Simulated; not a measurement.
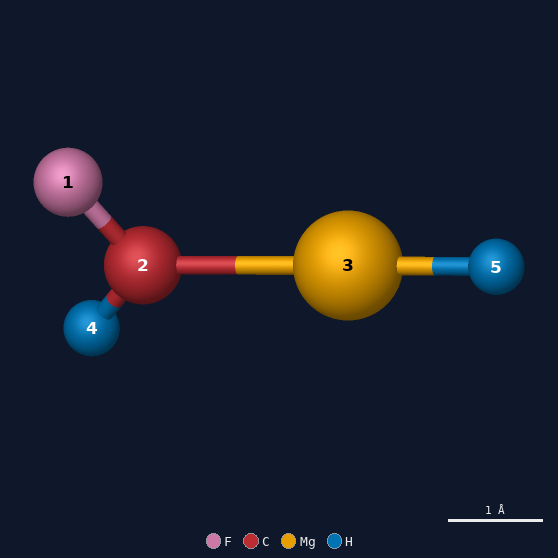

Orthographic view with a scale bar. Charge +1, singlet. The computed structure is the end point of a PBE0-D4/def2-TZVP optimisation. No frequency run is at hand to confirm it as a minimum.

Reconstruct the coordinates (Å) as seen: x to the right, y up, z towards the viewer, origin at the mean of the atomic positions.

```xyz
5
CH2FMg
F   -1.72   0.85   0.08
C   -0.92  -0.04  -0.33
Mg   1.26  -0.04   0.38
H   -1.47  -0.71  -1.02
H    2.85  -0.06   0.89
```

Run time: the PBE0-D4/def2-TZVP relaxation behind this (5 atoms in its input) needed 20 s on 2 threads of Intel Xeon Platinum 8259CL. The host was shared, and the program was a development build.
